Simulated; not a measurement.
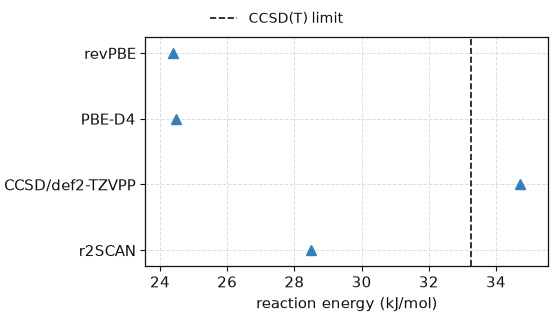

Electronic reaction energy of CH₅BOSi ([SiH3]C1BO1) + H₂S (S) → CH₃BOS (SC1BO1) + SiH₄ ([SiH4]) (SMILES in brackets) at several levels (functionals in def2-TZVPP unless a basis is named), isolated molecules at PBE0-D4 triple-zeta geometries, minima by their frequencies, no zero-point or thermal terms. The line is frozen-core CCSD(T) at the basis limit (MP2 extrapolated from triple and quadruple zeta, plus CCSD(T) less MP2 in a smaller set). No dispersion term is added to revPBE and r2SCAN. The distance of CCSD/def2-TZVPP to the limit includes basis error.

What range do the values span, the line included?

Answer. From 24.4 kJ/mol (revPBE) to 34.7 kJ/mol (CCSD/def2-TZVPP).

Give the values.

Answer.
```
          level  kJ/mol  less CCSD(T) limit
         revPBE    24.4                −8.9
         PBE-D4    24.5                −8.8
CCSD/def2-TZVPP    34.7                 1.5
         r2SCAN    28.5                −4.8
  CCSD(T) limit    33.3                 0.0
```
